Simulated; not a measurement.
# Dielectric response of BN (10-10) films, part 2 of 5

Wanted: ε of wurtzite BN (10-10) by finite fields on slabs, and the band edges against the vacuum where run.

Plane-wave DFT, PBEsol, built-in PAW (set soft_1); PAW set soft_1 (the session's first sound run).

So far, gap on the k-mesh (eV): step 2 (relaxing the film, 12 atoms, units 3) 3.58.

## Step 3: Single point on the relaxed film, 12 atoms, units 3

The film was relaxed beforehand; a single point on the relaxed positions gives its levels and potential.

File input.yaml:

```yaml
crystal:
  lattice:
    - [2.55, 0.0, 0.0]
    - [0.0, 4.22, 0.0]
    - [0.0, 0.0, 23.1528511525]
  atoms:
    - { symbol: B, position: [0.0, 0.0286925021, 0.398930723] }
    - { symbol: "N", position: [0.0, 0.3568820426, 0.3920240738] }
    - { symbol: B, position: [0.5, 0.4952819245, 0.4155062432] }
    - { symbol: "N", position: [0.5, 0.8670787211, 0.4159257658] }
    - { symbol: B, position: [0.5, 0.0037828782, 0.4859452298] }
    - { symbol: "N", position: [0.5, 0.3732820139, 0.4856361582] }
    - { symbol: B, position: [0.0, 0.5037828788, 0.5140547662] }
    - { symbol: "N", position: [0.0, 0.8732820116, 0.5143638466] }
    - { symbol: B, position: [0.0, -0.0047181204, 0.5844937494] }
    - { symbol: "N", position: [0.0, 0.3670786752, 0.5840742418] }
    - { symbol: B, position: [0.5, 0.5286924668, 0.601069277] }
    - { symbol: "N", position: [0.5, 0.8568820056, 0.6079759252] }
kpoints:
  mp_grid: { grid: [10, 6, 1] }
hamiltonian:
  xc: pbesol
  pseudopotentials: { kind: paw, paw: { folder: soft_1 }, xc_functional: pbe }
scf:
  occupations: { method: fixed }
  convergence: { dr2_threshold: 1.0e-09 }
efield:
  axis: 3
  dipole_correction: true
  ramp_position: 0.97
  ramp_width: 0.06
output:
  eigenvalues: true
  write_potential: true
  write_density: true
  volumetric_format: npy
```

On the command line:

```sh
dft run input.yaml --threads 4 --pin off --max-ram 8192MiB --backend cpu --events-out ev --progress --plain --runs-dir out
```

Numbers of over 12 decimals in the logs are rounded to 6 here.

Log:

```text
[...]
Crystal: 12 atoms, lattice volume = 249.148 Å³
Basis set: ecut = 420 eV, 4867 PW (Γ)
Bands: 36, of which v1, the nominal top of the filled ones, is band 24 counted from 1 (23 counted from 0)
Symmetry: 2 space group operations
k-points: 24 of 60 (time reversal used)
[...]
SCF iter   1: F=—  HF=-3207.236714 eV  |F-HF|=—  |Δ(HF+E_count)|=         —  Δρ=9.55e-2  dr2=2.15e1  ethr=3.10e-3  p=-0.000 e·Å  D=-7.50e-13 V/Å  ΔV_dip=0.00 eV  dr2_dipole=1.27e-8  V_vac-E_F(+/−)=11.26/11.26 eV  ⟨swp⟩=5.5  Hψ=4343  notcnv=0  defer=237
[...]
SCF iter  11: F=-3199.897670 eV  HF=-3199.897670 eV  |F-HF|=1.20e-10  |Δ(HF+E_count)|=   2.65e-9  Δρ=3.51e-7  dr2=2.63e-10  ethr=2.08e-12  p=-0.000 e·Å  D=-9.66e-7 V/Å  ΔV_dip=0.00 eV  dr2_dipole=1.76e-11  V_vac-E_F(+/−)=6.18/6.18 eV  ⟨swp⟩=27.7  Hψ=7461  notcnv=0
SCF 1 converged in 11 iterations: F = -3199.897670 eV  dr2 = 2.63e-10
[...]
SCF converged after 11 iterations
Free energy (F): -3199.897670 eV
[...]
Internal energy: -3199.897670 eV  (E = F + TS)
E sigma→0 (E₀):  -3199.897670 eV
Fermi energy:    -1.245540 eV
Dipole field:    D = 0.000004 V/Å  (p = 0.000006 e·Å, saw-weighted, corrected)
Work function:   Φ+ = 6.1829 eV   Φ− = 6.1831 eV
[...]
--- Band table (eV; the first three rows and the last of 24) ---
  k-point 0: bands = [... 20 lower, -2.4647, -2.4580, -1.9291, -1.2455, 3.6508, 4.1490, 4.7610, 4.8158, ... 8 higher]
  k-point 1: bands = [... 20 lower, -2.8772, -2.5131, -2.1599, -1.3960, 3.5902, 4.1187, 4.8382, 4.9000, ... 8 higher]
  k-point 2: bands = [... 20 lower, -3.3902, -2.7192, -2.3092, -1.6349, 3.4803, 3.8701, 5.0874, 5.2860, ... 8 higher]
  k-point 23: bands = [... 20 lower, -4.5106, -4.5106, -2.3615, -2.3614, 2.3388, 2.3388, 6.0333, 6.0333, ... 8 higher]
```

The job ended after 9.1 s (4 threads of Arm Neoverse V1, shared host; peak memory 0.64 GiB).

The column dr2 measures how far the density is from self-consistency, as an energy; F and HF (Harris–Foulkes) agree once it is small.

Numbers from this step:

| Property | Result |
| --- | --- |
| dipole along the normal | 5.63e-6 e·Å |

Running mean over 2.208 Å of the planar mean; the ramp of the sawtooth is left out. Table of electron's electrostatic potential energy less the highest filled level by z:

```tsv
z (Å)	electron's electrostatic potential energy less the highest filled level (eV)
4	6.18
5	6.18
6	6.17
7	5.99
8	2.08
9	-6.71
10	-8.73
11	-8.16
12	-8.19
13	-8.78
14	-7.27
15	0.602
16	5.86
17	6.17
18	6.18
19	6.18
20	6.18
```

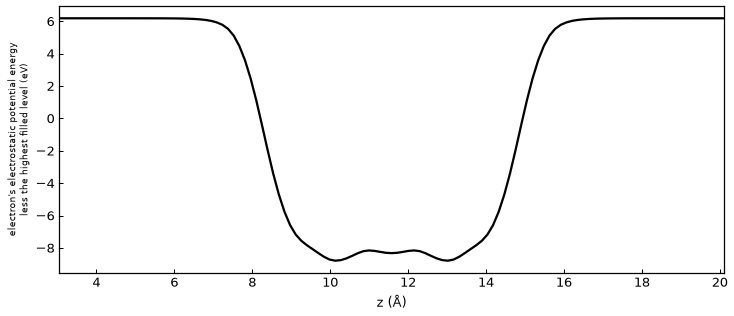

Electron's electrostatic potential energy less the highest filled level, plotted against z.

The gap is 3.58 eV, with the valence edge 6.18 eV and the conduction edge 2.60 eV under the upper vacuum level.

## Step 4: Single point, 12 atoms, units 3, field 0.1 V/Å

A sawtooth potential applies the field, turning back in the middle of the vacuum. With the dipole correction the typed value is the field outside the slab. The induced dipole is small, so the SCF threshold is tight.

Changes to input.yaml since step 3:

```diff
@@ -25,3 +25,3 @@
   occupations: { method: fixed }
-  convergence: { dr2_threshold: 1.0e-09 }
+  convergence: { dr2_threshold: 1.0e-10 }
 efield:
@@ -29,6 +29,6 @@
   dipole_correction: true
-  ramp_position: 0.97
-  ramp_width: 0.06
+  ramp_position: 0.928
+  ramp_width: 0.144
+  amplitude: 0.1
 output:
-  eigenvalues: true
   write_potential: true
```

Log:

```text
[...]
Crystal: 12 atoms, lattice volume = 249.148 Å³
Basis set: ecut = 420 eV, 4867 PW (Γ)
Bands: 36, of which v1, the nominal top of the filled ones, is band 24 counted from 1 (23 counted from 0)
Symmetry: 2 space group operations
k-points: 24 of 60 (time reversal used)
[...]
SCF iter   1: F=—  HF=-3207.238821 eV  |F-HF|=—  |Δ(HF+E_count)|=         —  Δρ=9.55e-2  dr2=2.15e1  ethr=3.10e-3  p=0.043 e·Å  D=3.11e-2 V/Å  ΔV_dip=-0.72 eV  dr2_dipole=4.68e-4  V_vac-E_F(+/−)=11.83/10.63 eV  ⟨swp⟩=5.5  Hψ=4347  notcnv=0  defer=237
[...]
SCF iter  13: F=-3199.899439 eV  HF=-3199.899439 eV  |F-HF|=3.55e-11  |Δ(HF+E_count)|=  2.18e-10  Δρ=1.43e-7  dr2=2.27e-11  ethr=1.00e-12  p=0.035 e·Å  D=2.57e-2 V/Å  ΔV_dip=-0.59 eV  dr2_dipole=3.30e-14  V_vac-E_F(+/−)=6.81/5.49 eV  ⟨swp⟩=27.5  Hψ=7405  notcnv=0
SCF 1 converged in 13 iterations: F = -3199.899439 eV  dr2 = 2.27e-11
[...]
SCF converged after 13 iterations
[...]
Free energy (F): -3199.899439 eV
[...]
Internal energy: -3199.899439 eV  (E = F + TS)
E sigma→0 (E₀):  -3199.899439 eV
Fermi energy:    -1.244852 eV
Dipole field:    D = 0.025697 V/Å  (p = 0.035382 e·Å, saw-weighted, corrected)
Work function:   not extracted (applied field tilts the vacuum); planar V_es + V_field profile in the machine report
[...]
--- Band table (eV; the first three rows and the last of 24) ---
  k-point 0: bands = [... 20 lower, -2.4665, -2.4571, -1.9283, -1.2449, 3.6144, 4.1465, 4.6188, 4.8668, ... 8 higher]
  k-point 1: bands = [... 20 lower, -2.8777, -2.5142, -2.1592, -1.3952, 3.5676, 4.1216, 4.7014, 4.9625, ... 8 higher]
  k-point 2: bands = [... 20 lower, -3.3908, -2.7185, -2.3110, -1.6336, 3.4647, 3.8815, 5.0649, 5.2721, ... 8 higher]
  k-point 23: bands = [... 20 lower, -4.5198, -4.5019, -2.4072, -2.3164, 2.2941, 2.3826, 6.0202, 6.0446, ... 8 higher]
```

Elapsed: 9 s, on 4 threads; peak memory 0.61 GiB.

This step gave:

| Property | Result |
| --- | --- |
| gap on the k-mesh | 3.539 eV |
| dipole along the normal | 0.03538 e·Å |

The dipole is 0.0354 e·Å, and the gap on the mesh 3.539 eV.

## Step 5: Atoms held, 12 atoms, units 3, field -0.1 V/Å

Changes to input.yaml since step 4:

```diff
@@ -31,3 +31,3 @@
   ramp_width: 0.144
-  amplitude: 0.1
+  amplitude: -0.1
 output:
```

Log:

```text
[...]
Crystal: 12 atoms, lattice volume = 249.148 Å³
Basis set: ecut = 420 eV, 4867 PW (Γ)
Bands: 36, of which v1, the nominal top of the filled ones, is band 24 counted from 1 (23 counted from 0)
Symmetry: 2 space group operations
k-points: 24 of 60 (time reversal used)
[...]
k-point 0: bands = [... 20 lower, -2.4665, -2.4571, -1.9283, -1.2449, 3.6143, 4.1464, 4.6186, 4.8668, ... 8 higher]
  k-point 1: bands = [... 20 lower, -2.8777, -2.5142, -2.1592, -1.3952, 3.5676, 4.1216, 4.7012, 4.9625, ... 8 higher]
  k-point 2: bands = [... 20 lower, -3.3908, -2.7185, -2.3110, -1.6336, 3.4647, 3.8815, 5.0648, 5.2721, ... 8 higher]
  k-point 23: bands = [... 20 lower, -4.5198, -4.5019, -2.4072, -2.3164, 2.2941, 2.3826, 6.0202, 6.0446, ... 8 higher]
[key lines of the parts left out:]
SCF converged after 13 iterations
Free energy (F): -3199.899439 eV
Fermi energy:    -1.244852 eV
Dipole field:    D = -0.025698 V/Å  (p = -0.035383 e·Å, saw-weighted, corrected)
```

Elapsed: 9.1 s, on 4 threads; peak memory 0.61 GiB.

The dipole is -0.0354 e·Å, and the gap on the mesh 3.539 eV.

## Step 6: Response with the atoms held, 12 atoms, units 3

This step: plane-wave DFT, PBEsol, built-in PAW (set soft_1); response to a field along the normal, atoms held; PAW set soft_1.

The two fields give this film's response with the atoms held: the electronic part.

Numbers from this step:

- equivalent conductor thickness p/(ε₀AE): 5.950 Å
- distance between the outer atoms: 5.000 Å
- thickness: 6.625 Å

Local field over the applied field, running mean. From the potentials at -0.1 and 0.1 V/Å; running mean over 2.208 Å, taken twice. Table of local field over applied field by z:

```tsv
z (Å)	local field over applied field
6	0.972
8	0.591
10	0.188
12	0.173
14	0.286
16	0.821
18	0.995
```

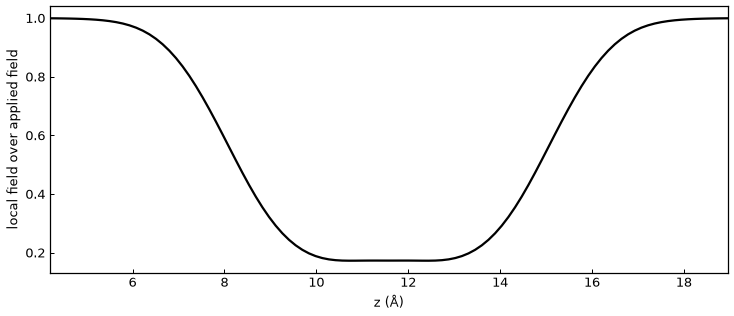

Local field over applied field against z.

The induced electron density oscillates, so the rows of the table below give means over windows of 1 Å about each position, cut where the curve ends. Its maxima inside the range that stand out by 2 % of the span (Å: e/Å³ per V/Å): 8.2: 0.00348, 11.3: 0.00218, 13.5: 0.00143. Its minima: 9.7: -0.00143, 11.9: -0.00218, 14.9: -0.00348.

Electrons, planar mean, per unit field. The induced electron density by z; means over each step:

```tsv
z (Å)	induced electron density (e/Å³ per V/Å)
5	9.2e-6
6	8.9e-5
7	6.9e-4
8	0.00278
9	0.00145
10	-7.1e-4
11	8.0e-4
12	-8.1e-4
13	5.4e-4
14	-8.2e-4
15	-0.00296
16	-9.2e-4
17	-1.2e-4
18	-1.3e-5
```

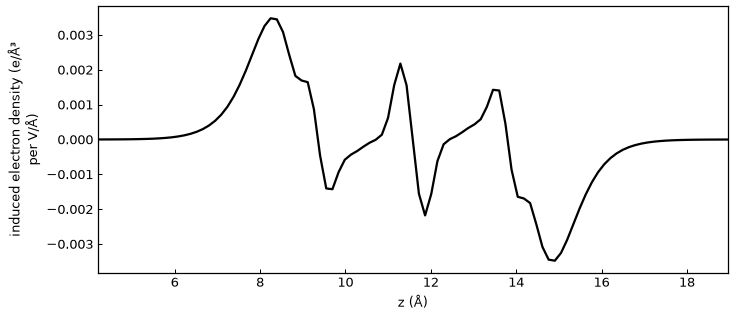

Induced electron density against z.

By hand: between -0.1 and 0.1 V/Å the dipole changes by 0.07076 e·Å, a slope of 0.3538 e·Å²/V. A perfect conductor of thickness t has p = ε₀AEt, so t = 180.95 × 0.3538 / 10.761 = 5.95 Å (e/ε₀ = 180.95 V·Å, A in Å²).

The induced dipole is that of a conductor 5.95 Å thick.

## Step 7: Field on, atoms free, 12 atoms, field 0.05 V/Å

This step: plane-wave DFT, PBEsol, built-in PAW (set soft_1); PAW set soft_1.

Now the atoms may follow the field. A weak field makes forces of meV/Å to tens of meV/Å, so the force tolerance is set well below the usual one.

Changes to input.yaml since step 5:

```diff
@@ -29,5 +29,8 @@
   dipole_correction: true
-  ramp_position: 0.928
-  ramp_width: 0.144
-  amplitude: -0.1
+  ramp_position: 0.97
+  ramp_width: 0.06
+  amplitude: 0.05
+relax:
+  f_tol: 0.0006
+  max_steps: 70
 output:
```

Log:

```text
[...]
Crystal: 12 atoms, lattice volume = 249.148 Å³
Basis set: ecut = 420 eV, 4867 PW (Γ), exchange–correlation on 36×60×320 points (8 copies of the dense FFT grid, shifted against one another)
Bands: 36, of which v1, the nominal top of the filled ones, is band 24 counted from 1 (23 counted from 0)
Symmetry: 2 space group operations
k-points: 24 of 60 (time reversal used)
[...]
SCF iter   1: F=—  HF=-3207.237206 eV  |F-HF|=—  |Δ(HF+E_count)|=         —  Δρ=9.55e-2  dr2=2.15e1  ethr=3.10e-3  p=0.021 e·Å  D=1.55e-2 V/Å  ΔV_dip=-0.36 eV  dr2_dipole=1.16e-4  V_vac-E_F(+/−)=11.60/10.90 eV  ⟨swp⟩=5.5  Hψ=4346  notcnv=0  defer=237
[...]
SCF iter  13: F=-3199.898060 eV  HF=-3199.898060 eV  |F-HF|=5.05e-11  |Δ(HF+E_count)|=  2.13e-10  Δρ=1.41e-7  dr2=2.16e-11  ethr=1.00e-12  p=0.018 e·Å  D=1.28e-2 V/Å  ΔV_dip=-0.30 eV  dr2_dipole=6.57e-14  V_vac-E_F(+/−)=6.55/5.79 eV  ⟨swp⟩=8.2  Hψ=4806  notcnv=0
SCF 1 converged in 13 iterations: F = -3199.898060 eV  dr2 = 2.16e-11
[...]
relax step   1: F+E_penalty+E_count = -3199.89805979 eV  Δ(F+E_penalty+E_count) = +0.000e0 eV  max|allowed force component| = 2.101e-2 eV/Å  Δτ_max = 0.0000 Å  (13 SCF iters, accepted)
[...]
SCF iter   7: F=-3199.898091 eV  HF=-3199.898091 eV  |F-HF|=1.82e-11  |Δ(HF+E_count)|=  9.87e-11  Δρ=7.82e-8  dr2=1.25e-11  ethr=1.00e-12  p=0.019 e·Å  D=1.35e-2 V/Å  ΔV_dip=-0.31 eV  dr2_dipole=1.20e-13  V_vac-E_F(+/−)=6.54/5.80 eV  ⟨swp⟩=8.0  Hψ=4492  notcnv=0
SCF 2 converged in 7 iterations: F = -3199.898091 eV  dr2 = 1.25e-11
relax step   2: F+E_penalty+E_count = -3199.89809123 eV  Δ(F+E_penalty+E_count) = -3.144e-5 eV  max|allowed force component| = 1.108e-2 eV/Å  Δτ_max = 0.0004 Å  (7 SCF iters, accepted)
SCF iter   1: F=—  HF=-3199.898133 eV  |F-HF|=—  |Δ(HF+E_count)|=         —  Δρ=1.01e-4  dr2=3.34e-5  ethr=1.57e-6  p=0.019 e·Å  D=1.35e-2 V/Å  ΔV_dip=-0.31 eV  dr2_dipole=7.59e-6  V_vac-E_F(+/−)=6.54/5.80 eV  ⟨swp⟩=3.7  Hψ=1977  notcnv=0  defer=240
[...]
SCF iter   7: F=-3199.898104 eV  HF=-3199.898104 eV  |F-HF|=2.27e-12  |Δ(HF+E_count)|=  1.30e-10  Δρ=1.40e-7  dr2=2.30e-11  ethr=1.00e-12  p=0.019 e·Å  D=1.41e-2 V/Å  ΔV_dip=-0.33 eV  dr2_dipole=2.33e-13  V_vac-E_F(+/−)=6.53/5.80 eV  ⟨swp⟩=8.0  Hψ=4605  notcnv=0
SCF 3 converged in 7 iterations: F = -3199.898104 eV  dr2 = 2.30e-11
relax step   3: F+E_penalty+E_count = -3199.89810380 eV  Δ(F+E_penalty+E_count) = -1.258e-5 eV  max|allowed force component| = 1.564e-3 eV/Å  Δτ_max = 0.0007 Å  (7 SCF iters, accepted)
[...]
relax step   4: F+E_penalty+E_count = -3199.89810420 eV  Δ(F+E_penalty+E_count) = -3.951e-7 eV  max|allowed force component| = 9.501e-4 eV/Å  Δτ_max = 0.0001 Å  (6 SCF iters, accepted)
SCF iter   1: F=—  HF=-3199.898104 eV  |F-HF|=—  |Δ(HF+E_count)|=         —  Δρ=4.19e-6  dr2=4.52e-8  ethr=1.25e-9  p=0.019 e·Å  D=1.41e-2 V/Å  ΔV_dip=-0.33 eV  dr2_dipole=1.08e-9  V_vac-E_F(+/−)=6.53/5.80 eV  ⟨swp⟩=2.9  Hψ=2162  notcnv=0  defer=236
[...]
SCF iter   5: F=-3199.898104 eV  HF=-3199.898104 eV  |F-HF|=2.18e-11  |Δ(HF+E_count)|=  1.27e-11  Δρ=5.26e-8  dr2=4.67e-12  ethr=1.00e-12  p=0.019 e·Å  D=1.41e-2 V/Å  ΔV_dip=-0.33 eV  dr2_dipole=1.57e-13  V_vac-E_F(+/−)=6.53/5.80 eV  ⟨swp⟩=7.8  Hψ=4433  notcnv=0
SCF 5 converged in 5 iterations: F = -3199.898104 eV  dr2 = 4.67e-12
relax step   5: F+E_penalty+E_count = -3199.89810424 eV  Δ(F+E_penalty+E_count) = -3.691e-8 eV  max|allowed force component| = 4.502e-4 eV/Å  Δτ_max = 0.0000 Å  (5 SCF iters, accepted)
NSCF: frozen V_eff on 24 k-points
the search or the solves at the SCF's close may have found levels that the self-consistency loop had missed (the run counts none). By its estimate they hold under 1e-12 electrons; where the run keeps them, the occupations were computed again with them
[...]
SCF converged after 5 iterations
[...]
Free energy (F): -3199.898104 eV
[...]
Internal energy: -3199.898104 eV  (E = F + TS)
E sigma→0 (E₀):  -3199.898104 eV
Fermi energy:    -1.245868 eV
Dipole field:    D = 0.014138 V/Å  (p = 0.019467 e·Å, saw-weighted, corrected)
Work function:   not extracted (applied field tilts the vacuum); planar V_es + V_field profile in the machine report
[...]
--- Forces (eV/Å), atoms counted from 1 ---
  atom   1  B     -0.00000000     0.00040062    -0.00003811
  atom   2  N     -0.00000000    -0.00045023    -0.00002802
  atom   3  B     -0.00000000    -0.00010988    -0.00008246
  atom   4  N      0.00000000     0.00012668    -0.00000018
  atom   5  B     -0.00000000     0.00012770     0.00007430
  atom   6  N     -0.00000000    -0.00018698     0.00004381
  atom   7  B     -0.00000000    -0.00013081     0.00009720
  atom   8  N     -0.00000000     0.00018597     0.00006235
  atom   9  B     -0.00000000     0.00005793    -0.00011394
  atom  10  N      0.00000000    -0.00005813     0.00000914
  atom  11  B     -0.00000000    -0.00028514    -0.00001985
  atom  12  N     -0.00000000     0.00032208    -0.00000429
  max |Σ_I F_I| component: 1.89e-7 eV/Å
--- Band table (eV; the first three rows and the last of 24) ---
  k-point 0: bands = [... 20 lower, -2.4651, -2.4582, -1.9292, -1.2459, 3.6446, 4.1448, 4.7274, 4.8396, ... 8 higher]
  k-point 1: bands = [... 20 lower, -2.8772, -2.5134, -2.1600, -1.3963, 3.5867, 4.1164, 4.8037, 4.9219, ... 8 higher]
  k-point 2: bands = [... 20 lower, -3.3901, -2.7193, -2.3096, -1.6350, 3.4786, 3.8702, 5.0835, 5.2833, ... 8 higher]
  k-point 23: bands = [... 20 lower, -4.5148, -4.5067, -2.3723, -2.3510, 2.3275, 2.3497, 6.0267, 6.0393, ... 8 higher]
--- Relaxed structure (5 steps of the walk, 5 accepted, 0 SCFs on fresh bases) ---
  F+E_penalty+E_count = -3199.89810424 eV   max|allowed force component| = 4.502e-4 eV/Å
  atoms:
    - { symbol: B, position: [0, 0.028558, 0.398943] }
    - { symbol: N, position: [0, 0.356768, 0.392008] }
    - { symbol: B, position: [0.500000, 0.495149, 0.415530] }
    - { symbol: N, position: [0.500000, 0.866943, 0.415906] }
    - { symbol: B, position: [0.500000, 0.00378876, 0.485960] }
    - { symbol: N, position: [0.500000, 0.373289, 0.485619] }
    - { symbol: B, position: [0, 0.503780, 0.514070] }
    - { symbol: N, position: [0, 0.873288, 0.514348] }
    - { symbol: B, position: [0, -0.00458171, 0.584520] }
    - { symbol: N, position: [0, 0.367211, 0.584053] }
    - { symbol: B, position: [0.500000, 0.528822, 0.601080] }
    - { symbol: N, position: [0.500000, 0.856986, 0.607964] }
```

The job ended after 23 s (4 threads; peak memory 0.58 GiB).

No atom moved by 0.005 Å in the relaxation.

This step gave:

```yaml
gap_on_the_k_mesh: 3.573 eV
dipole_along_the_normal: 0.01947 e·Å
```

The relaxation took 5 steps and lowered the energy by 4.4e-5 eV; the largest force on the free atoms ends at 4.5e-4 eV/Å.

The dipole is 0.0195 e·Å, and the gap on the mesh 3.573 eV.

## Step 8: Field on, atoms free, 12 atoms, field -0.05 V/Å

The opposite sign, again from the field-free geometry; the difference of the two cancels what relaxes without a field.

Changes to input.yaml since step 7:

```diff
@@ -31,3 +31,3 @@
   ramp_width: 0.06
-  amplitude: 0.05
+  amplitude: -0.05
 relax:
```

Log:

```text
[...]
Crystal: 12 atoms, lattice volume = 249.148 Å³
Basis set: ecut = 420 eV, 4867 PW (Γ), exchange–correlation on 36×60×320 points (8 copies of the dense FFT grid, shifted against one another)
Bands: 36, of which v1, the nominal top of the filled ones, is band 24 counted from 1 (23 counted from 0)
Symmetry: 2 space group operations
k-points: 24 of 60 (time reversal used)
[...]
- { symbol: B, position: [0.500000, 0.0037804, 0.485930] }
    - { symbol: N, position: [0.500000, 0.373288, 0.485652] }
    - { symbol: B, position: [0, 0.503789, 0.514040] }
    - { symbol: N, position: [0, 0.873289, 0.514381] }
    - { symbol: B, position: [0, -0.00485114, 0.584470] }
    - { symbol: N, position: [0, 0.366943, 0.584094] }
    - { symbol: B, position: [0.500000, 0.528558, 0.601057] }
    - { symbol: N, position: [0.500000, 0.856768, 0.607992] }
[key lines of the parts left out:]
SCF converged after 5 iterations
Free energy (F): -3199.898104 eV
Fermi energy:    -1.245868 eV
Dipole field:    D = -0.014138 V/Å  (p = -0.019467 e·Å, saw-weighted, corrected)
```

The job ended after 23 s (4 threads; peak memory 0.58 GiB).

Hardly anything moved in the relaxation; the energy changed by under 0.2 meV an atom.

The relaxation took 5 steps and lowered the energy by 4.4e-5 eV; the largest force on the free atoms ends at 4.5e-4 eV/Å.

The dipole is -0.0195 e·Å, and the gap on the mesh 3.573 eV.

## Step 9: Response with the atoms relaxed, 12 atoms, units 3

This step: plane-wave DFT, PBEsol, built-in PAW (set soft_1); response to a field along the normal, atoms relaxed; PAW set soft_1.

The two relaxed runs give the static response.

This step gave:

```yaml
equivalent_conductor_thickness_p_eps_0ae: 6.547 Å
```

Local field over the applied field, running mean. From the potentials at -0.05 and 0.05 V/Å; running mean over 2.208 Å, taken twice. Table of local field over applied field by z:

```tsv
z (Å)	local field over applied field
5	0.997
6	0.972
7	0.851
8	0.570
9	0.252
10	0.0843
11	0.0708
12	0.0725
13	0.0765
14	0.213
15	0.518
16	0.819
17	0.963
18	0.995
```

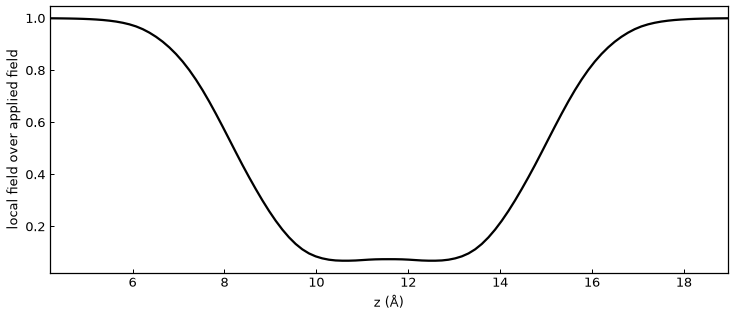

Local field over applied field against z.

The induced dipole is that of a conductor 6.55 Å thick.

(Part 2 of 5 ends here.)

[Logs are printed without paths, hosts, clocks, repeated set-up lines and the standing remarks that a program may print on its own settings, such as how far it seeks lower states.]

[Hosts, paths, dates, database ids (printed as entryN), source tags and the programs' standing remarks are cut or masked in the printed files.]

[Maps of the electrostatic potential energy from the program leave out the sawtooth potential of an applied field or a dipole correction, so their vacuum need not be flat; planar profiles and work functions include it.]
